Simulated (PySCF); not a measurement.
```xyz
17

C     2.6417    0.1349   -0.7649
C     1.3890   -0.0815    0.0123
C     1.3329   -0.4473    1.2832
O     0.1584   -0.6319    1.9996
C    -0.9586   -0.2692    1.2681
C    -0.9301    0.0912   -0.0054
C    -2.1354    0.4830   -0.8147
O    -3.3539    0.1384   -0.2153
O     0.2429    0.1484   -0.7539
H     2.6823    1.1649   -1.1164
H     3.5102   -0.0743   -0.1495
H     2.6470   -0.5150   -1.6386
H     2.2058   -0.6268    1.8849
H    -1.8618   -0.2911    1.8519
H    -2.1569    1.5708   -0.9372
H    -2.0329    0.0355   -1.8151
H    -3.3877   -0.8179   -0.0987
```

Geometry: GFN2-xTB, NEB image 0 of 0 to 8.

The calculation used PBE0/pcSseg-1, SCF density, gas phase, non-relativistic in PySCF.

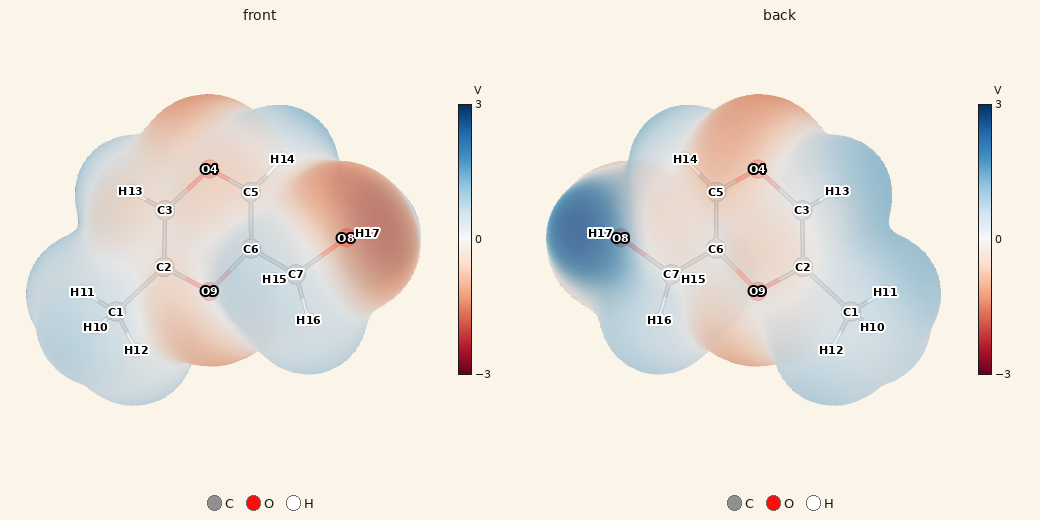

C₆H₈O₃ (SMILES CC1=COC=C(CO)O1). The electrostatic potential painted on the density surface at 0.002 e/bohr³, seen from the front and from behind; red is negative and blue positive.

> Which sites attract a positive test charge, and which a negative one?

A positive charge is drawn to the negative regions and a negative charge to the positive ones. The most negative region (about −1.5 V, or −35 kcal/mol for a unit charge) lies over O8, the most positive (about +2.2 V, or +51 kcal/mol for a unit charge) over H17. O8 is a likely acceptor of a hydrogen bond.

> How polar is the molecule by this calculation?

Its dipole moment is 1.72 D.

The PBE0/pcSseg-1 NMR shielding run behind this (17 atoms in its input) needed 32 s of wall time on one thread of Arm Neoverse V2, with a peak memory of 0.86 GiB. The host was shared with other jobs, which can slow a run.
